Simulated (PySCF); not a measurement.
## Geometry relaxation, with input and output: C7H18N2Si

- system: C7H18N2Si, SMILES CN(C)[SiH2]N(C)CC1CC1
- method: PBE0-D3(BJ)/def2-SVP geometry optimisation, gas phase (PySCF 2.14.0)

It belongs to a series of runs on one base structure; here: H on C replaced by cPr.

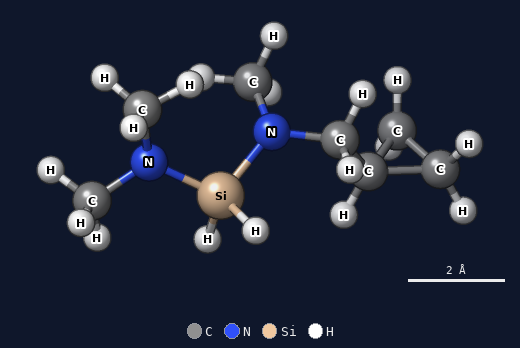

*The starting structure (ball-and-stick view, seen at a tilt).*

The input
```
{"job": {"xc": "PBE0", "basis": "def2-SVP", "d3": "d3bj", "grid": 1, "shake": 0.01, "kind": "geom"}, "charge": 0, "multiplicity": 1}
C      3.067130     0.039730     0.923160
N      2.494830    -0.062890    -0.411910
C      3.509820    -0.165850    -1.416050
Si     0.990020     0.590890    -0.807060
N     -0.109140     0.052040     0.429650
C     -0.165330    -1.329610     0.814980
C     -1.332260     0.761360     0.676690
C     -2.431020     0.397880    -0.297120
C     -3.464690    -0.644940     0.081230
C     -3.863990     0.790380     0.008800
H      3.697140     0.935690     1.012850
H      3.639880    -0.824360     1.173560
H      2.210250     0.178410     1.627210
H      3.064460    -0.288750    -2.380980
H      4.160720     0.720830    -1.432190
H      4.169110    -1.011620    -1.187130
H      0.699730     0.097580    -2.164370
H      0.824900     2.060910    -0.780730
H     -0.416130    -1.426730     1.881450
H     -0.935660    -1.880790     0.246920
H      0.794110    -1.788470     0.638250
H     -1.130070     1.813160     0.577520
H     -1.666550     0.574740     1.681490
H     -2.122100     0.439190    -1.329660
H     -3.797360    -1.328450    -0.708820
H     -3.412490    -1.098280     1.035820
H     -4.488850     1.104860    -0.801250
H     -4.050690     1.312760     0.940110
```

The first line tells a small driver script what to run in PySCF; the rest is the geometry in Å.

Hardware: 1 CPU thread, shared host.

Launch command:
```bash
OMP_NUM_THREADS=1 python <driver script> task.json out
```

The program's output
```
step   0  E = -675.62743367  max force = 0.039943
step   1  E = -675.63796377  max force = 0.008368
step   2  E = -675.63868294  max force = 0.002571
step   3  E = -675.63902245  max force = 0.002516
step   4  E = -675.63934799  max force = 0.002942
step   5  E = -675.63957934  max force = 0.002965
step   6  E = -675.63965737  max force = 0.001625
step   7  E = -675.63971846  max force = 0.001325
step   8  E = -675.63974468  max force = 0.000709
step   9  E = -675.63976970  max force = 0.000478
step  10  E = -675.63977623  max force = 0.000354
optimisation converged
```

Trajectory as extended XYZ (Å, eV, eV/Å), 8 of the 11 frames kept, from step=0 to step=10
```
28
Properties=species:S:1:pos:R:3:forces:R:3 step=0 energy=-18384.75890
C     3.0671    0.0397    0.9232   -2.0539   1.3845  -0.3575
N     2.4948   -0.0629   -0.4119    1.4906  -0.3446   0.6507
C     3.5098   -0.1658   -1.4161    0.4299   0.0505   0.8612
Si    0.9900    0.5909   -0.8071   -1.2649  -0.0102   0.6083
N    -0.1091    0.0520    0.4296    0.1863   0.0684   0.1268
C    -0.1653   -1.3296    0.8150   -0.5425   0.1240  -0.2001
C    -1.3323    0.7614    0.6767    0.0461  -0.3556  -1.2648
C    -2.4310    0.3979   -0.2971   -1.0637  -0.1447   1.1426
C    -3.4647   -0.6449    0.0812    0.1645   0.4755  -1.6046
C    -3.8640    0.7904    0.0088    0.8533  -0.3541   0.1160
H     3.6971    0.9357    1.0129    0.3247   0.1541   0.0838
H     3.6399   -0.8244    1.1736    0.6507  -1.0956   0.3471
H     2.2102    0.1784    1.6272    0.5944  -0.2477  -0.0922
H     3.0645   -0.2888   -2.3810   -0.2934  -0.2205  -1.0680
H     4.1607    0.7208   -1.4322    0.1865   0.2923  -0.1526
H     4.1691   -1.0116   -1.1871    0.1401  -0.3425  -0.1869
H     0.6997    0.0976   -2.1644   -0.0129  -0.0782  -0.5566
H     0.8249    2.0609   -0.7807   -0.0052   0.4447  -0.0855
H    -0.4161   -1.4267    1.8815    0.0111  -0.0349   0.2080
H    -0.9357   -1.8808    0.2469    0.0205  -0.1999   0.0047
H     0.7941   -1.7885    0.6382    0.6383  -0.4550  -0.0837
H    -1.1301    1.8132    0.5775    0.1323   1.0270   0.0490
H    -1.6665    0.5747    1.6815   -0.3370  -0.0967   1.0483
H    -2.1221    0.4392   -1.3297    0.0790  -0.0256  -0.6198
H    -3.7974   -1.3284   -0.7088   -0.0746   0.0963   0.0649
H    -3.4125   -1.0983    1.0358    0.2167  -0.5615   1.2785
H    -4.4889    1.1049   -0.8013   -0.4730   0.2777  -0.6535
H    -4.0507    1.3128    0.9401   -0.0437   0.1722   0.3360
28
Properties=species:S:1:pos:R:3:forces:R:3 step=1 energy=-18385.04544
C     3.0847    0.1249    0.9607    0.4303  -0.3920   0.0859
N     2.5882   -0.0317   -0.3807   -0.1311   0.1360  -0.0028
C     3.6171   -0.1970   -1.3744   -0.0876  -0.0128  -0.1586
Si    1.0168    0.5817   -0.7893   -0.0833   0.0188  -0.1043
N    -0.1448    0.0092    0.3725    0.1006   0.0125  -0.1369
C    -0.2001   -1.3922    0.7131    0.0813  -0.0947   0.0480
C    -1.3583    0.7535    0.6203   -0.0770   0.1054   0.2606
C    -2.5158    0.4080   -0.2908    0.0012  -0.0245  -0.2250
C    -3.5374   -0.6210    0.0986    0.0563  -0.1193   0.3421
C    -3.9114    0.8276    0.0630   -0.0770   0.0991  -0.0917
H     3.7289    1.0208    1.0807   -0.0104  -0.0035   0.0124
H     3.7011   -0.7624    1.2517   -0.2116   0.3219  -0.0424
H     2.2538    0.2015    1.6727   -0.0970   0.0297   0.0496
H     3.1731   -0.3419   -2.3769    0.0605   0.0193   0.1730
H     4.3018    0.6744   -1.4334   -0.0085  -0.0014  -0.0077
H     4.2427   -1.0807   -1.1543    0.0024  -0.0534   0.0138
H     0.8120    0.1409   -2.2114    0.0232  -0.0236   0.0151
H     0.8547    2.0762   -0.7677   -0.0126  -0.0219   0.0472
H    -0.4539   -1.5221    1.7826    0.0116  -0.0066  -0.0235
H    -0.9465   -1.9595    0.1277   -0.0304  -0.0038  -0.0297
H     0.7842   -1.8597    0.5426   -0.0655   0.0554   0.0155
H    -1.1380    1.8343    0.5263    0.0107  -0.1225  -0.0070
H    -1.6822    0.5927    1.6756    0.0827   0.0563  -0.1752
H    -2.2556    0.4472   -1.3608   -0.0538   0.0070   0.1664
H    -3.9364   -1.2860   -0.6680   -0.0317  -0.0430  -0.0936
H    -3.4390   -1.0949    1.0878    0.0283   0.0950  -0.2028
H    -4.5697    1.1722   -0.7423    0.0711   0.0002   0.0733
H    -4.0646    1.3486    1.0141    0.0172  -0.0339  -0.0018
28
Properties=species:S:1:pos:R:3:forces:R:3 step=3 energy=-18385.07425
C     3.0329    0.2141    0.9870   -0.1294   0.1039  -0.0166
N     2.5817    0.0037   -0.3667    0.1093   0.1060  -0.0314
C     3.6437   -0.2526   -1.3048   -0.0083  -0.0570   0.0344
Si    1.0264    0.5891   -0.8660    0.0332  -0.0593   0.0746
N    -0.1415   -0.0060    0.2709   -0.1218  -0.0384  -0.0635
C    -0.1961   -1.4161    0.5843   -0.0019   0.0219  -0.0453
C    -1.3393    0.7415    0.5795    0.0352  -0.0122   0.0163
C    -2.5422    0.4217   -0.2813    0.0111   0.0023   0.0406
C    -3.5314   -0.6285    0.1333   -0.0161   0.0169  -0.0648
C    -3.9104    0.8219    0.1811    0.0095  -0.0324   0.0154
H     3.6958    1.0981    1.0876    0.0056  -0.0028  -0.0079
H     3.5948   -0.6586    1.3587    0.0473  -0.1012   0.0295
H     2.1663    0.3624    1.6501    0.0267  -0.0022  -0.0049
H     3.2332   -0.4534   -2.3041   -0.0146  -0.0044  -0.0586
H     4.3557    0.5931   -1.3972    0.0014  -0.0007   0.0099
H     4.2318   -1.1402   -1.0025   -0.0057   0.0120  -0.0042
H     0.8914    0.1201   -2.2855    0.0225  -0.0086   0.0029
H     0.8313    2.0778   -0.8499   -0.0196  -0.0037   0.0072
H    -0.4360   -1.5700    1.6528   -0.0003   0.0038   0.0067
H    -0.9515   -1.9676   -0.0072    0.0125   0.0093   0.0103
H     0.7852   -1.8734    0.3926    0.0287  -0.0177   0.0020
H    -1.1092    1.8162    0.4942   -0.0036   0.0324  -0.0325
H    -1.6119    0.5685    1.6387   -0.0210   0.0104   0.0627
H    -2.3503    0.5048   -1.3561    0.0095   0.0238  -0.0510
H    -3.9784   -1.2630   -0.6378    0.0144   0.0248   0.0169
H    -3.3545   -1.1387    1.0831   -0.0022  -0.0314   0.0609
H    -4.6170    1.2036   -0.5588   -0.0272   0.0026  -0.0148
H    -3.9951    1.2961    1.1639    0.0049   0.0020   0.0053
28
Properties=species:S:1:pos:R:3:forces:R:3 step=4 energy=-18385.08311
C     3.0007    0.2836    1.0046   -0.0820   0.1472  -0.1284
N     2.5920    0.0349   -0.3562   -0.0095   0.0978  -0.0987
C     3.6600   -0.2934   -1.2653    0.0348  -0.0208   0.1513
Si    1.0417    0.5898   -0.9039    0.0323  -0.0300   0.1082
N    -0.1470   -0.0129    0.2064   -0.1088  -0.0273  -0.0843
C    -0.1897   -1.4296    0.4904   -0.0659   0.0608   0.0088
C    -1.3332    0.7365    0.5581    0.0898  -0.0556  -0.0675
C    -2.5636    0.4329   -0.2681   -0.0056  -0.0031   0.0795
C    -3.5304   -0.6351    0.1564   -0.0074   0.0656  -0.1136
C    -3.9132    0.8114    0.2638    0.0282  -0.0511   0.0279
H     3.6807    1.1553    1.0950    0.0179  -0.0129   0.0060
H     3.5236   -0.5881    1.4262    0.0859  -0.1437   0.0805
H     2.1148    0.4788    1.6293    0.0283  -0.0202  -0.0118
H     3.2600   -0.5316   -2.2604   -0.0322   0.0047  -0.0511
H     4.3952    0.5283   -1.3859    0.0074  -0.0019   0.0045
H     4.2203   -1.1804   -0.9124   -0.0017   0.0099  -0.0036
H     0.9647    0.0992   -2.3192   -0.0134  -0.0066  -0.0070
H     0.8168    2.0734   -0.9016   -0.0021   0.0114  -0.0079
H    -0.4255   -1.6059    1.5563   -0.0007  -0.0167   0.0125
H    -0.9427   -1.9737   -0.1104    0.0090  -0.0061   0.0084
H     0.7959   -1.8734    0.2891    0.0254  -0.0215   0.0001
H    -1.1014    1.8106    0.4731    0.0104   0.0369  -0.0221
H    -1.5755    0.5567    1.6228   -0.0181  -0.0061   0.0835
H    -2.4147    0.5509   -1.3461    0.0088   0.0170  -0.0559
H    -4.0063   -1.2454   -0.6166    0.0122   0.0053   0.0221
H    -3.3096   -1.1727    1.0806   -0.0062  -0.0506   0.0779
H    -4.6534    1.2129   -0.4311   -0.0323  -0.0005  -0.0186
H    -3.9548    1.2517    1.2648   -0.0046   0.0180  -0.0006
28
Properties=species:S:1:pos:R:3:forces:R:3 step=6 energy=-18385.09153
C     3.0009    0.3418    1.0019    0.0170  -0.0310  -0.0256
N     2.6102    0.0815   -0.3607   -0.0362   0.0540   0.0000
C     3.6875   -0.2987   -1.2346    0.0064  -0.0096   0.0130
Si    1.0532    0.5894   -0.9311    0.0304  -0.0764   0.0294
N    -0.1620   -0.0373    0.1361   -0.0760  -0.0311  -0.0003
C    -0.2263   -1.4514    0.4248    0.0836   0.0271  -0.0236
C    -1.3226    0.7282    0.5251    0.0016   0.0291   0.0040
C    -2.5842    0.4329   -0.2553   -0.0224   0.0198   0.0183
C    -3.5305   -0.6454    0.1889    0.0203   0.0184  -0.0003
C    -3.9141    0.7964    0.3354    0.0049  -0.0094   0.0008
H     3.7046    1.1943    1.0905    0.0068  -0.0040   0.0030
H     3.4958   -0.5412    1.4505   -0.0055   0.0157  -0.0010
H     2.1131    0.5672    1.6120   -0.0016  -0.0014  -0.0019
H     3.3030   -0.5486   -2.2352    0.0043   0.0132   0.0105
H     4.4473    0.5000   -1.3567    0.0037  -0.0018   0.0035
H     4.2154   -1.1907   -0.8468    0.0015  -0.0079  -0.0070
H     1.0227    0.0911   -2.3456   -0.0171   0.0058  -0.0045
H     0.7907    2.0671   -0.9330    0.0083  -0.0043  -0.0012
H    -0.4693   -1.6243    1.4902    0.0010   0.0098  -0.0027
H    -0.9824   -1.9884   -0.1775    0.0051   0.0014  -0.0029
H     0.7552   -1.9115    0.2328   -0.0035  -0.0088  -0.0058
H    -1.0807    1.7996    0.4204   -0.0176  -0.0046   0.0016
H    -1.5313    0.5596    1.6022   -0.0014   0.0088  -0.0025
H    -2.4774    0.5705   -1.3379   -0.0024  -0.0061   0.0058
H    -4.0338   -1.2426   -0.5758    0.0004  -0.0135   0.0045
H    -3.2770   -1.2002    1.0978   -0.0096   0.0012  -0.0102
H    -4.6866    1.2028   -0.3222    0.0067   0.0002  -0.0012
H    -3.9164    1.2228    1.3436   -0.0088   0.0054  -0.0037
28
Properties=species:S:1:pos:R:3:forces:R:3 step=7 energy=-18385.09319
C     3.0001    0.3381    1.0019    0.0478  -0.0681   0.0340
N     2.6115    0.0878   -0.3619   -0.0189   0.0266   0.0056
C     3.6900   -0.3016   -1.2297   -0.0035  -0.0050  -0.0249
Si    1.0554    0.5937   -0.9337   -0.0088  -0.0008  -0.0162
N    -0.1687   -0.0284    0.1253    0.0245  -0.0064  -0.0240
C    -0.2150   -1.4431    0.4087    0.0046  -0.0066   0.0271
C    -1.3280    0.7364    0.5200   -0.0142  -0.0126   0.0301
C    -2.5943    0.4319   -0.2494   -0.0091   0.0188  -0.0167
C    -3.5324   -0.6500    0.2025    0.0221  -0.0115   0.0318
C    -3.9240    0.7896    0.3452   -0.0048   0.0123  -0.0073
H     3.7137    1.1816    1.0965   -0.0011   0.0040   0.0015
H     3.4858   -0.5526    1.4488   -0.0247   0.0454  -0.0190
H     2.1141    0.5686    1.6124   -0.0090   0.0096  -0.0026
H     3.3100   -0.5379   -2.2355    0.0073   0.0085   0.0159
H     4.4611    0.4880   -1.3404   -0.0019  -0.0011   0.0073
H     4.2040   -1.2031   -0.8451   -0.0029  -0.0096  -0.0035
H     1.0242    0.0938   -2.3480   -0.0051   0.0038   0.0013
H     0.7977    2.0721   -0.9389    0.0062   0.0006  -0.0015
H    -0.4560   -1.6232    1.4736    0.0004   0.0006  -0.0030
H    -0.9636   -1.9881   -0.1957   -0.0073  -0.0019  -0.0023
H     0.7718   -1.8921    0.2152   -0.0081   0.0081  -0.0034
H    -1.0911    1.8081    0.4066   -0.0049  -0.0155   0.0001
H    -1.5295    0.5746    1.6003    0.0101   0.0057  -0.0209
H    -2.4940    0.5654   -1.3333   -0.0047  -0.0081   0.0108
H    -4.0351   -1.2540   -0.5573   -0.0007  -0.0071  -0.0010
H    -3.2746   -1.2008    1.1131    0.0000   0.0120  -0.0202
H    -4.7016    1.1874   -0.3120    0.0130   0.0044   0.0010
H    -3.9263    1.2225    1.3506   -0.0060  -0.0061  -0.0001
28
Properties=species:S:1:pos:R:3:forces:R:3 step=9 energy=-18385.09458
C     2.9811    0.3146    1.0021   -0.0179   0.0206   0.0033
N     2.6081    0.1008   -0.3724    0.0246  -0.0065   0.0013
C     3.6917   -0.2960   -1.2307    0.0001   0.0033   0.0019
Si    1.0582    0.6127   -0.9537   -0.0045  -0.0040   0.0045
N    -0.1697   -0.0169    0.0959   -0.0018   0.0162   0.0060
C    -0.2071   -1.4284    0.3942   -0.0027  -0.0118  -0.0020
C    -1.3255    0.7479    0.5007   -0.0068  -0.0013  -0.0131
C    -2.6018    0.4240   -0.2432    0.0117  -0.0057   0.0021
C    -3.5193   -0.6602    0.2424   -0.0193  -0.0059  -0.0112
C    -3.9264    0.7776    0.3636    0.0009   0.0043   0.0032
H     3.7101    1.1412    1.1246   -0.0025  -0.0015  -0.0048
H     3.4394   -0.5924    1.4394    0.0054  -0.0189   0.0023
H     2.0897    0.5538    1.6021    0.0046   0.0034   0.0000
H     3.3261   -0.4876   -2.2503   -0.0026  -0.0003  -0.0093
H     4.4870    0.4737   -1.2997    0.0018  -0.0030   0.0013
H     4.1708   -1.2251   -0.8661   -0.0020  -0.0008  -0.0022
H     1.0329    0.1238   -2.3717    0.0065   0.0036  -0.0020
H     0.8039    2.0915   -0.9499   -0.0058   0.0000  -0.0035
H    -0.4395   -1.5990    1.4624    0.0020   0.0001   0.0029
H    -0.9579   -1.9830   -0.1992   -0.0004   0.0040   0.0049
H     0.7798   -1.8743    0.1967    0.0005  -0.0013  -0.0017
H    -1.0960    1.8181    0.3665    0.0004   0.0077  -0.0003
H    -1.5074    0.6028    1.5859    0.0003  -0.0061   0.0079
H    -2.5193    0.5375   -1.3303    0.0009   0.0000  -0.0048
H    -4.0252   -1.2866   -0.4973    0.0003   0.0048   0.0007
H    -3.2409   -1.1896    1.1584    0.0070   0.0017   0.0117
H    -4.7146    1.1557   -0.2919   -0.0036  -0.0005  -0.0014
H    -3.9229    1.2283    1.3611    0.0030  -0.0021   0.0023
28
Properties=species:S:1:pos:R:3:forces:R:3 step=10 energy=-18385.09476
C     2.9773    0.3077    1.0010   -0.0107   0.0182  -0.0037
N     2.6086    0.1043   -0.3763    0.0102  -0.0035  -0.0028
C     3.6922   -0.2951   -1.2333   -0.0011   0.0006   0.0053
Si    1.0596    0.6176   -0.9591   -0.0022  -0.0056   0.0058
N    -0.1700   -0.0137    0.0877   -0.0010   0.0103   0.0056
C    -0.2051   -1.4243    0.3909   -0.0023  -0.0053  -0.0047
C    -1.3252    0.7509    0.4949   -0.0025   0.0027  -0.0101
C    -2.6047    0.4213   -0.2407    0.0095  -0.0101  -0.0013
C    -3.5178   -0.6620    0.2554   -0.0140  -0.0032  -0.0061
C    -3.9268    0.7756    0.3710    0.0007   0.0031   0.0019
H     3.7117    1.1284    1.1301    0.0006  -0.0021  -0.0018
H     3.4270   -0.6053    1.4351    0.0049  -0.0142   0.0050
H     2.0855    0.5511    1.5987    0.0034   0.0003  -0.0011
H     3.3296   -0.4726   -2.2566   -0.0018  -0.0005  -0.0063
H     4.4955    0.4672   -1.2907    0.0003  -0.0011   0.0008
H     4.1604   -1.2328   -0.8762   -0.0004  -0.0001  -0.0013
H     1.0382    0.1324   -2.3784    0.0034   0.0020  -0.0018
H     0.8039    2.0962   -0.9537   -0.0042  -0.0003  -0.0018
H    -0.4331   -1.5917    1.4606    0.0027   0.0005   0.0023
H    -0.9580   -1.9811   -0.1976   -0.0005   0.0032   0.0038
H     0.7813   -1.8703    0.1907    0.0009  -0.0012  -0.0019
H    -1.0983    1.8209    0.3544    0.0000   0.0052   0.0012
H    -1.5010    0.6103    1.5818   -0.0016  -0.0043   0.0066
H    -2.5280    0.5289   -1.3289    0.0010   0.0011  -0.0034
H    -4.0263   -1.2938   -0.4778    0.0005   0.0047   0.0003
H    -3.2330   -1.1851    1.1733    0.0039   0.0010   0.0078
H    -4.7188    1.1489   -0.2829   -0.0035  -0.0008   0.0002
H    -3.9195    1.2313    1.3662    0.0035  -0.0005   0.0013
```

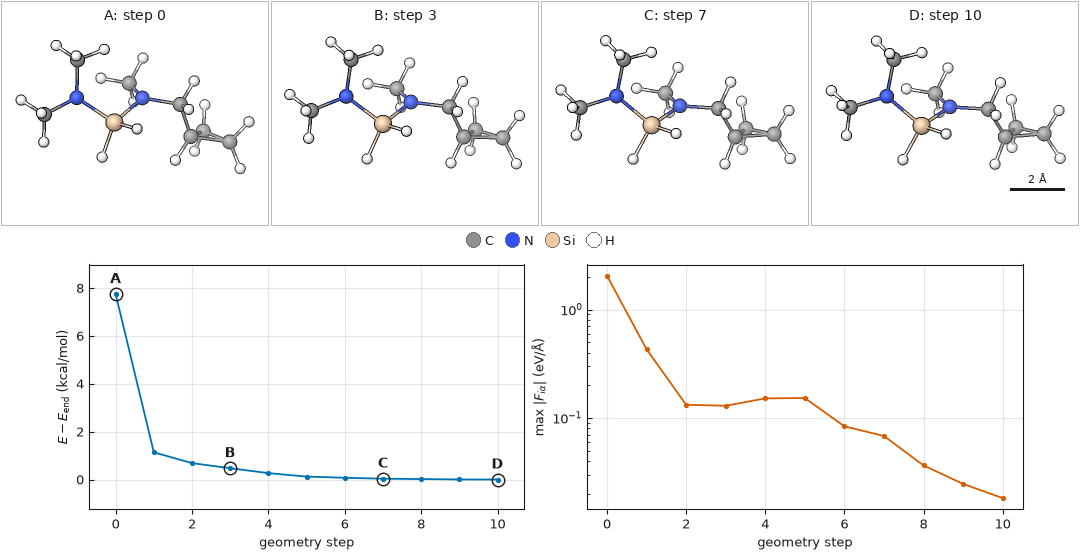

*Frames of the relaxation (ball-and-stick view, seen at a tilt) above the curves, on which the letters mark them (steps are counted from 0).*

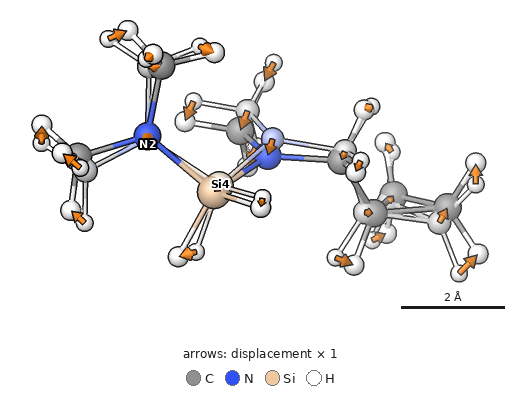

*Start (faint) and end (solid) with the displacements as orange arrows, at true length (ball-and-stick view, seen at a tilt). The two geometries are laid on each other by the best rigid fit.*

After 10 geometry steps the energy has fallen by 7.75 kcal/mol. Largest force component: 2.1 eV/Å at the start, 0.018 eV/Å at the end. H27 moves most after the best rigid fit: 0.54 Å. By element the largest moves are H 0.54 Å, C 0.43 Å, N 0.35 Å, Si 0.17 Å. Distances before and after: N2–Si4 1.688 → 1.733 Å, C1–H12 1.066 → 1.106 Å, C9–H26 1.058 → 1.094 Å, C7–H23 1.075 → 1.110 Å. Among the angles that change: C3–N2–Si4 119.7° → 123.7°, H12–C1–H13 111.4° → 107.4°, N2–C1–H13 106.6° → 110.1°. (Atoms are counted from 1 in the order of the input.)

Summary

| quantity | value |
| --- | --- |
| outcome | converged |
| total energy | −675.639776 hartree |
| dipole moment | 0.75 D |
| point group | C1 |
| wall time | 6.9 min |
| peak memory | 1.1 GiB |

Hardware used: one thread of Arm Neoverse V1. The machine was shared with other jobs.
